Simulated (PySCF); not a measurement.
# C₃H₁₀GeOSi: a tour of settings, part 2 of 2

PySCF 2.14.0. Atoms count from 0.

## (4) Indirect couplings: KT2/ANO-RCC-VDZP

What the job is given:

```
{"job": {"kind": "j", "xc": "KT2", "basis": "ANO-RCC-VDZP", "scf": {"aux": "def2-qzvpp-jkfit"}}, "charge": 0, "multiplicity": 1}
Si     2.864356    -0.322329     0.336553
O      1.643658    -0.320093    -0.734656
Ge    -0.097607    -0.135381    -0.893839
C     -0.987076     1.331698     0.147750
C     -1.990904     0.299305     0.694808
C     -1.263481    -1.039057     0.467757
H      4.017476    -0.625483    -0.503732
H      2.957082     0.994642     0.973011
H      2.625735    -1.346345     1.358228
H     -0.238910    -0.317995    -2.404109
H     -0.325331     1.698701     0.932482
H     -1.447927     2.187920    -0.338466
H     -2.904438     0.325212     0.100887
H     -2.261187     0.470275     1.736542
H     -0.678706    -1.326263     1.341722
H     -1.920338    -1.865862     0.209842
```

Method: KT2/ANO-RCC-VDZP indirect spin-spin coupling, non-relativistic, gas phase.

ANO-RCC is contracted for a relativistic Hamiltonian, so without one its core functions misfit and properties at heavier nuclei are off.

What it wrote:

```text
final grid: 123520 points
cycle   1  E = -2563.1485865723  dE =  5.720e-01  |g| = 1.070e+00  |ddm| = 5.237e+00
cycle   2  E = -2561.9191359769  dE =  1.229e+00  |g| = 2.542e+00  |ddm| = 4.077e+00
cycle   3  E = -2563.3556006689  dE = -1.436e+00  |g| = 3.976e-01  |ddm| = 3.517e+00
cycle   4  E = -2563.3913481438  dE = -3.575e-02  |g| = 1.881e-01  |ddm| = 8.843e-01
cycle   5  E = -2563.3998820636  dE = -8.534e-03  |g| = 2.784e-02  |ddm| = 2.592e-01
cycle   6  E = -2563.4000933197  dE = -2.113e-04  |g| = 7.547e-03  |ddm| = 5.433e-02
cycle   7  E = -2563.4001074243  dE = -1.410e-05  |g| = 2.851e-03  |ddm| = 1.177e-02
cycle   8  E = -2563.4001088002  dE = -1.376e-06  |g| = 6.237e-04  |ddm| = 2.725e-03
cycle   9  E = -2563.4001088733  dE = -7.308e-08  |g| = 1.028e-04  |ddm| = 8.510e-04
cycle  10  E = -2563.4001088760  dE = -2.768e-09  |g| = 4.200e-05  |ddm| = 2.046e-04
cycle  11  E = -2563.4001088765  dE = -4.475e-10  |g| = 1.588e-05  |ddm| = 6.895e-05
converged SCF energy = -2563.4001088765

Indirect spin-spin couplings (Hz)
  i      j    bonds     total        FC       PSO       DSO        SD
  0 Si   1 O    1    -21.203   -16.295    -5.216     0.088     0.221
  0 Si   3 C    3      0.083     0.065    -0.013     0.024     0.007
  0 Si   5 C    3      0.066     0.048    -0.013     0.024     0.007
  0 Si   6 H    1   -334.790  -335.250     1.243    -0.301    -0.481
  0 Si   7 H    1   -302.158  -302.414     1.022    -0.319    -0.447
  0 Si   8 H    1   -300.720  -300.968     1.010    -0.320    -0.443
  0 Si   9 H    3     -9.176    -9.377    -0.160     0.427    -0.066
  0 Si  13 H    5      0.285     0.225    -0.060     0.110     0.009
  1 O    3 C    2     -1.285    -1.074    -0.269     0.058         -
  1 O    4 C    3     -0.865    -1.110     0.166     0.079         -
  1 O    5 C    2     -1.291    -1.082    -0.267     0.057         -
  1 O    6 H    2    -18.141   -18.081    -0.027    -0.034         -
  1 O    7 H    2     -6.039    -6.052    -0.030     0.043         -
  1 O    8 H    2     -5.679    -5.693    -0.031     0.046         -
  1 O    9 H    2    -21.052   -21.173    -0.012     0.134         -
  1 O   10 H    3     -0.472    -0.338    -0.110    -0.024         -
  1 O   11 H    3     -0.733    -0.785    -0.203     0.256         -
  1 O   12 H    4      0.345     0.045    -0.045     0.345         -
  1 O   13 H    4     -2.029    -2.167    -0.072     0.209         -
  1 O   14 H    3     -0.463    -0.329    -0.108    -0.025         -
  1 O   15 H    3     -0.729    -0.780    -0.204     0.255         -
  3 C    4 C    1     53.301    52.878     0.132     0.291         -
  3 C    5 C    2      3.603     3.935    -0.403     0.071         -
  3 C    6 H    4     -0.273    -0.067     0.098    -0.304         -
  3 C    9 H    2      8.798     9.509     0.165    -0.877         -
  3 C   10 H    1    109.385   107.232     0.953     1.200         -
  3 C   11 H    1    115.916   113.932     0.882     1.102         -
  3 C   12 H    2     -4.202    -4.464     0.182     0.080         -
  3 C   13 H    2     -1.894    -2.166     0.280    -0.007         -
  3 C   14 H    3     -0.870    -0.794    -0.027    -0.049         -
  3 C   15 H    3     13.660    13.865     0.207    -0.412         -
  4 C    5 C    1     53.247    52.822     0.134     0.291         -
  4 C    6 H    5     -0.215    -0.022     0.119    -0.313         -
  4 C    9 H    3     -2.277    -1.741     0.133    -0.669         -
  4 C   10 H    2     -5.611    -5.905     0.246     0.049         -
  4 C   11 H    2     -2.069    -2.290     0.255    -0.034         -
  4 C   12 H    1    100.414    98.526     0.841     1.047         -
  4 C   13 H    1    108.693   106.943     0.766     0.984         -
  4 C   14 H    2     -5.641    -5.936     0.245     0.050         -
  4 C   15 H    2     -2.072    -2.293     0.256    -0.034         -
  5 C    6 H    4     -0.292    -0.093     0.095    -0.294         -
  5 C    9 H    2      8.726     9.442     0.167    -0.883         -
  5 C   10 H    3     -0.864    -0.788    -0.027    -0.050         -
  5 C   11 H    3     13.610    13.814     0.207    -0.412         -
  5 C   12 H    2     -4.239    -4.501     0.182     0.080         -
  5 C   13 H    2     -1.916    -2.189     0.279    -0.006         -
  5 C   14 H    1    109.453   107.303     0.950     1.200         -
  5 C   15 H    1    115.845   113.864     0.880     1.102         -
  6 H    7 H    2      9.606    11.199     0.589    -2.182         -
  6 H    8 H    2      9.449    11.032     0.585    -2.167         -
  6 H    9 H    4     -0.894    -0.426     0.393    -0.861         -
  6 H   10 H    5     -0.741    -0.116     0.234    -0.859         -
  6 H   11 H    5     -0.705    -0.092     0.482    -1.094         -
  6 H   12 H    6     -0.674    -0.014     0.547    -1.207         -
  6 H   14 H    5     -0.707    -0.109     0.218    -0.816         -
  6 H   15 H    5     -0.677    -0.086     0.469    -1.060         -
  7 H    8 H    2     11.415    12.731     0.512    -1.828         -
  7 H    9 H    4     -1.366    -0.092     0.624    -1.897         -
  7 H   10 H    5      0.539    -0.245    -0.858     1.641         -
  7 H   11 H    5     -0.178    -0.174     0.235    -0.239         -
  7 H   12 H    6     -0.407    -0.015     0.540    -0.933         -
  7 H   15 H    5     -0.557     0.003     0.570    -1.131         -
  8 H    9 H    4     -1.422    -0.102     0.637    -1.958         -
  8 H   11 H    5     -0.531     0.008     0.565    -1.104         -
  8 H   12 H    6     -0.391    -0.011     0.542    -0.921         -
  8 H   14 H    5      0.548    -0.274    -0.902     1.724         -
  8 H   15 H    5     -0.179    -0.182     0.240    -0.238         -
  9 H   10 H    3      2.096     4.767     1.156    -3.827         -
  9 H   11 H    3     -2.473    -1.675     0.354    -1.152         -
  9 H   12 H    4     -0.775    -0.106     0.190    -0.860         -
  9 H   13 H    4      5.516     7.125     1.127    -2.736         -
  9 H   14 H    3      2.120     4.802     1.158    -3.841         -
  9 H   15 H    3     -2.500    -1.687     0.360    -1.173         -
 10 H   11 H    2    -21.689   -22.223     2.121    -1.587         -
 10 H   12 H    3     13.921    14.290     1.854    -2.223         -
 10 H   13 H    3     12.366    11.743     0.096     0.527         -
 10 H   15 H    4     -2.718    -2.074     1.341    -1.984         -
 11 H   12 H    3     10.472     9.832     0.073     0.567         -
 11 H   13 H    3      1.431     1.483     1.131    -1.183         -
 11 H   14 H    4     -2.715    -2.072     1.341    -1.984         -
 11 H   15 H    4      5.313     5.846     1.228    -1.761         -
 12 H   13 H    2    -19.641   -19.725     2.009    -1.925         -
 12 H   14 H    3     13.930    14.299     1.854    -2.223         -
 12 H   15 H    3     10.473     9.833     0.073     0.568         -
 13 H   14 H    3     12.380    11.754     0.091     0.535         -
 13 H   15 H    3      1.428     1.478     1.128    -1.179         -
 14 H   15 H    2    -21.687   -22.220     2.120    -1.587         -
```

Run time: 51 s. Hardware: 1 thread of AMD EPYC 9R14, shared host; peak memory 0.52 GiB.

This basis has no tight s functions, so the Fermi-contact terms are rough.

Couplings of 1 Hz or more over one to four bonds, nine at most for each number, with means over like pairs (isotopes 13C, 1H, 17O, 29Si):

```csv
pair,bonds,J (Hz),Fermi contact (Hz),dihedral (°)
Si0–H6,1,-312.6,-312.9,–
C3–H11,1,115.9,113.9,–
C3–H10,1,109.4,107.3,–
C4–H13,1,108.7,106.9,–
C4–H12,1,100.4,98.5,–
C3–C4,1,53.3,52.9,–
Si0–O1,1,-21.2,-16.3,–
H10–H11,2,-21.7,-22.2,–
O1–H9,2,-21.1,-21.2,–
H12–H13,2,-19.6,-19.7,–
H6–H7,2,10.2,11.7,–
O1–H6,2,-10.0,-9.9,–
C3–H9,2,8.8,9.5,–
C4–H10,2,-5.6,-5.9,–
C3–H12,2,-4.2,-4.5,–
C3–C5,2,3.6,3.9,–
H10–H12,3,13.9,14.3,151
C3–H15,3,13.6,13.8,–
H10–H13,3,12.4,11.7,31
H11–H12,3,10.5,9.8,28
Si0–H9,3,-9.2,-9.4,180
H9–H11,3,-2.5,-1.7,-13
C4–H9,3,-2.3,-1.7,–
H9–H10,3,2.1,4.8,-142
H11–H13,3,1.4,1.5,-92
H9–H13,4,5.5,7.1,–
H11–H15,4,5.3,5.8,–
H10–H15,4,-2.7,-2.1,–
O1–H13,4,-2.0,-2.2,–
H6–H9,4,-1.2,-0.2,–
```

Means hide unlike values in this fixed geometry: O1–H6 from -18.1 to -5.7 Hz. They hold only if the pairs exchange fast.

The spin-dipole term was solved for some atoms only; pairs without it lack that part.

The response was solved for the nuclei of C, H, Si alone, so couplings that need other nuclei can be missing.

Quadrupole couplings from the field gradients of the same density:

```csv
atom,isotope,eQq/h (MHz),η
Ge2,73Ge,-53.9,0.07
O1,17O,-6.477,0.15
```

Joined with the shifts from before (PBE0/pcSseg-1, unscaled), the couplings predict the line list below for 300 MHz.

¹H NMR δ 6.23 (m, 1H), 5.22 (d, J = 1.2 Hz, 3H), 2.50 (m, 2H), 2.10 (m, 2H), 2.03 (m, 1H), 1.92 (m, 1H).

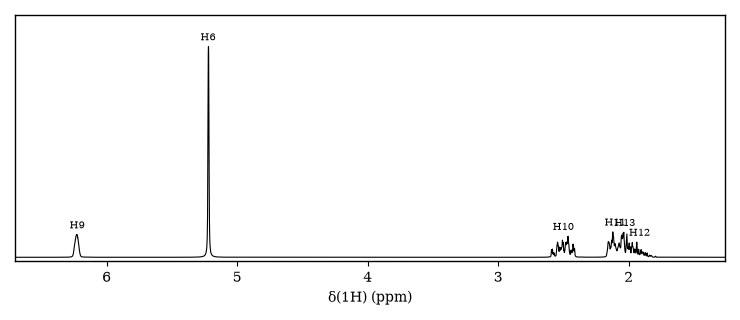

Simulated proton spectrum at 300 MHz, by exact diagonalisation of each spin system; lines 1.2 Hz wide, exchangeable protons uncoupled.

## (5) Shielding tensors: PBE0/pcJ-1

Same as in step 4 but for these lines:

```diff
@@ -1,2 +1,2 @@
-{"job": {"kind": "j", "xc": "KT2", "basis": "ANO-RCC-VDZP", "scf": {"aux": "def2-qzvpp-jkfit"}}, "charge": 0, "multiplicity": 1}
+{"job": {"kind": "nmr", "xc": "PBE0", "basis": "pcJ-1", "pop": true, "scf": {"max_cycle": 98}}, "charge": 0, "multiplicity": 2}
 Si     2.864356    -0.322329     0.336553
```

With the program's defaults for keys left out, this is: PBE0/pcJ-1.

What it wrote:

```text
KeyError: 'Element ge (Z=32) not found in basis pcJ-1 version 1'
```

It took 0.01 s on 1 thread of AMD EPYC 9R14, shared host.

Diagnosis: The basis pcJ-1 has no functions for an element of the molecule, so the input was refused before any integral. Besides, the multiplicity was changed in this input. Cure: choose a basis that covers all elements, and undo the other change.

## (6) Spin-spin couplings: SCAN/cc-pVDZ

Same as in step 5 but for these lines:

```diff
@@ -1,2 +1,2 @@
-{"job": {"kind": "nmr", "xc": "PBE0", "basis": "pcJ-1", "pop": true, "scf": {"max_cycle": 98}}, "charge": 0, "multiplicity": 2}
+{"job": {"kind": "j", "xc": "SCAN", "basis": "cc-pVDZ", "scf": {"guess": "random", "max_cycle": 57}}, "charge": 0, "multiplicity": 1}
 Si     2.864356    -0.322329     0.336553
```

Method: SCAN/cc-pVDZ.

What it wrote:

```text
NotImplementedError: meta-GGA kernel
```

It took 30 s on 1 thread of AMD EPYC 9R14, shared host; peak memory 0.57 GiB.

**What went wrong.** This response code has no terms for the kinetic-energy density, so it refuses meta-GGA functionals here. Cure: take a GGA or a hybrid, or another code.

## (7) Results

What follows sums up all 2 parts.

| quantity | value |
| --- | --- |
| ¹³C shifts against TMS (PBE0/pcSseg-1, means over atoms taken as alike) | 34.4, 21.0 ppm |
| ¹H shifts against TMS (PBE0/pcSseg-1, means over atoms taken as alike) | 6.23, 5.22, 2.50, 2.10, 2.03, 1.92 ppm |
| ²⁹Si shifts against TMS (PBE0/pcSseg-1) | -40.9 ppm |
| ¹⁷O shifts against H2O (PBE0/pcSseg-1) | 32.4 ppm |
| ⁷³Ge shifts against GeMe4 (PBE0/pcSseg-1) | 57 ppm |
| potential on the surface of density 0.002 e/bohr³, 1st and 99th percentile | -1.08 V and 1.23 V |
| lowest singlet (PBE0/def2-SVPD) | 6.45 eV (192 nm), f = 0.000 |
| brightest single state of those computed | state 4, 7.09 eV, f = 0.088 |
| lowest triplet | 6.20 eV |
| largest coupling of the table (KT2/ANO-RCC-VDZP) | ¹J(Si,H) Si0–H6, -312.6 Hz (mean over like pairs) |
| property runs in this session | 5, of which 2 failed and 0 gave unsound results |

In words: Single values in the summary come from the first sound run of each kind (PBE0/pcSseg-1; PBE0/def2-SVPD; KT2/ANO-RCC-VDZP), which need not be the best level. At PBE0/pcSseg-1: The largest span, 176 ppm, is at Ge2, where the paramagnetic term is -1481 ppm. The first singlet state (HOMO→LUMO 0.93) lies at 6.45 eV and is dark; of the 6 states computed, the strongest absorption comes from state 4 at 7.09 eV. The lowest triplet lies 0.26 eV below the lowest singlet (triplets in Tamm-Dancoff, singlets in full TDDFT). In the run at KT2/ANO-RCC-VDZP, the largest coupling of the table is Si0–H6 (mean over like pairs), -312.6 Hz, of which the Fermi-contact term gives -312.9 Hz. Couplings across rotatable bonds belong to this one conformer; where others are populated, the observed values are averages. Spin-orbit coupling is left out, which matters for shieldings and couplings at and beside the heavy atoms. Couplings from bases without tight functions are rough.
